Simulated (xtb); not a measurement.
**BP2NH6 (SMILES NB(P)P): GFN2-xTB**

Aim: the electronic atomisation energy of BP2NH6 at GFN2-xTB, from 5 runs. 

Program for the calculation: xtb 6.7.1.

8 further runs of the same task are left out: 8 set aside as unsound or not needed.

## 1. Starting point

The species is BP2NH6 (10 atoms), meant as a singlet with charge 0. As SMILES, `NB(P)P`. Geometry: relaxed at GFN2-xTB. This is one conformer, not always the lowest.

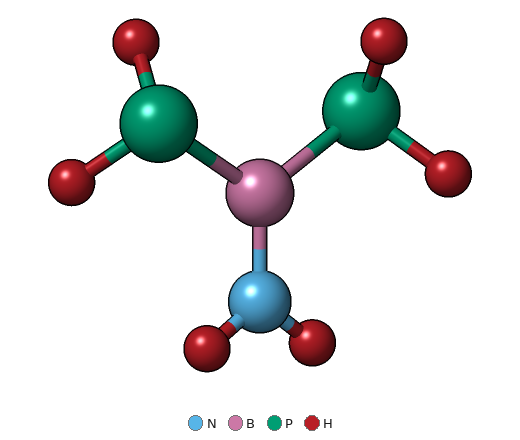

The structure, seen from a chosen angle (nitrogen blue, boron pink, phosphorus teal, hydrogen red).

## 2. Energy and forces at GFN2-xTB

coord reads:

```
$coord angs
    -1.1618400     0.3517000    -0.8274400  N
    -0.0704500     0.0210600    -0.0488200  B
     0.6661600    -1.7460000    -0.1262500  P
     0.7162200     1.3289200     1.1096200  P
    -1.6341600    -0.3010700    -1.4333700  H
    -1.5751100     1.2707600    -0.8537500  H
     0.8676500    -1.8877800     1.2358200  H
    -0.5361900    -2.4348300    -0.1060000  H
     2.0329000     1.0082900     0.8312500  H
     0.6948200     2.3889500     0.2189500  H
$end
```

Launch:

```sh
$ xtb coord --json --chrg 0 --grad -P 1 > out.txt 2> xtb.err
```

Log:

```text
* xtb version 6.7.1
[...]
          :  # basis functions                  34          :
[...]
          :  # electrons                        24          :
[...]
          :  Hamiltonian                  GFN2-xTB          :
[...]
          :  net charge                          0          :
          :  unpaired electrons                  0          :
[...]
   *** convergence criteria satisfied after 13 iterations ***
[...]
         ::                     SUMMARY                     ::
         :::::::::::::::::::::::::::::::::::::::::::::::::::::
         :: total energy             -12.247472266717 Eh    ::
         :: gradient norm              0.000800305397 Eh/a0 ::
         :: HOMO-LUMO gap              4.066562463690 eV    ::
         ::.................................................::
         :: SCC energy               -12.363327986830 Eh    ::
         :: -> isotropic ES            0.033185420280 Eh    ::
         :: -> anisotropic ES          0.001534735304 Eh    ::
         :: -> anisotropic XC          0.005847819978 Eh    ::
         :: -> dispersion             -0.006122413189 Eh    ::
         :: repulsion energy           0.115855720113 Eh    ::
         :: add. restraining           0.000000000000 Eh    ::
         :: total charge               0.000000000000 e     ::
         :::::::::::::::::::::::::::::::::::::::::::::::::::::
[...]
        12        2.0000           -0.3713572             -10.1051 (HOMO)
        13                         -0.2219138              -6.0386 (LUMO)
[...]
     #   Z          covCN         q      C6AA      α(0)
     1   7 N        2.600    -0.328    28.441     7.920
     2   5 B        2.745     0.289    17.122     6.927
     3  15 P        3.009    -0.243   171.530    23.528
     4  15 P        3.009    -0.244   171.584    23.532
     5   1 H        0.860     0.172     1.263     1.760
     6   1 H        0.860     0.172     1.262     1.760
     7   1 H        0.977     0.050     2.308     2.374
     8   1 H        0.977     0.040     2.438     2.440
     9   1 H        0.977     0.051     2.305     2.372
    10   1 H        0.977     0.041     2.429     2.435
[...]
molecular dipole:
                 x           y           z       tot (Debye)
 q only:       -0.706       0.213      -0.504
   full:       -0.992       0.298      -0.706       3.186
molecular quadrupole (traceless):
[...]
          | TOTAL ENERGY              -12.247472266717 Eh   |
          | GRADIENT NORM               0.000800305397 Eh/α |
          | HOMO-LUMO GAP               4.066562463690 eV   |
           -------------------------------------------------
[...]
```

Standard error:

```text
normal termination of xtb
```

Run time: 0.043 s. Hardware: 1 thread of Intel Xeon Platinum 8259CL at 2.50GHz (Skylake/Cascade Lake), shared host.

## 3. The B atom: a single-point energy at GFN2-xTB

coord reads:

```
$coord angs
     0.0000000     0.0000000     0.0000000  B
$end
```

Run the same way, it converges to -0.95244 Eh (log not shown).

## 4. The H atom: the energy at GFN2-xTB

xcontrol reads:

```
$chrg 0
$spin 1
$end
```

input.xyz reads:

```xyz
1

H      0.00000000     0.00000000     0.00000000
```

Run the same way, it converges to -0.39348 Eh (log not shown).

## 5. The N atom: a single-point energy at GFN2-xTB

detailed.inp reads:

```
$chrg 0
$spin 3
$end
```

struc.xyz reads:

```xyz
1

N      0.00000000     0.00000000     0.00000000
```

Run the same way, it converges to -2.60582 Eh (log not shown).

## 6. The P atom: a single-point energy at GFN2-xTB

.CHRG reads:

```
0
```

.UHF reads:

```
3
```

start.xyz reads:

```xyz
1

P      0.00000000     0.00000000     0.00000000
```

Run the same way, it converges to -2.37418 Eh (log not shown).

## 7. Summary of results

At GFN2-xTB:

| quantity | value |
| --- | --- |
| molecule: total energy | -12.24747 Eh |
| molecule: dipole moment | 3.19 D |
| molecule: HOMO energy | -10.11 eV |
| molecule: LUMO energy | -6.04 eV |
| molecule: HOMO–LUMO gap | 4.07 eV |
| molecule: dispersion energy | -16.07 kJ/mol |
| molecule: largest force on an atom | 0.024 eV/Å |
| molecule: mean polarisability (D4 model) | 75.0 bohr³ |
| B atom: total energy | -0.95244 Eh |
| B atom: dipole moment | 0.00 D |
| B atom: HOMO energy (partly filled) | -7.42 eV |
| B atom: LUMO energy | -7.42 eV |
| B atom: mean polarisability (D4 model) | 22.1 bohr³ |
| H atom: total energy | -0.39348 Eh |
| H atom: dipole moment | 0.00 D |
| H atom: HOMO energy (partly filled) | -10.71 eV |
| H atom: mean polarisability (D4 model) | 5.0 bohr³ |
| N atom: total energy | -2.60582 Eh |
| N atom: dipole moment | 0.00 D |
| N atom: HOMO energy (partly filled) | -12.67 eV |
| N atom: mean polarisability (D4 model) | 7.5 bohr³ |
| P atom: total energy | -2.37418 Eh |
| P atom: dipole moment | 0.00 D |
| P atom: HOMO energy (partly filled) | -9.77 eV |
| P atom: LUMO energy | -0.13 eV |
| P atom: mean polarisability (D4 model) | 25.9 bohr³ |
| electronic atomisation energy | 42.993 eV |

What this shows: The method runs without spin polarisation, so open shells lack the exchange term that lowers high spin: such energies come out too high. Taking the molecule apart into free atoms costs 42.99 eV (991 kcal/mol), before zero-point energy and without spin-orbit coupling. Tight-binding and semi-empirical models aren't fitted to free atoms, so this value can be far from the true one. Mulliken charges (molecule) run from -0.33 on N1 to +0.29 on B2.
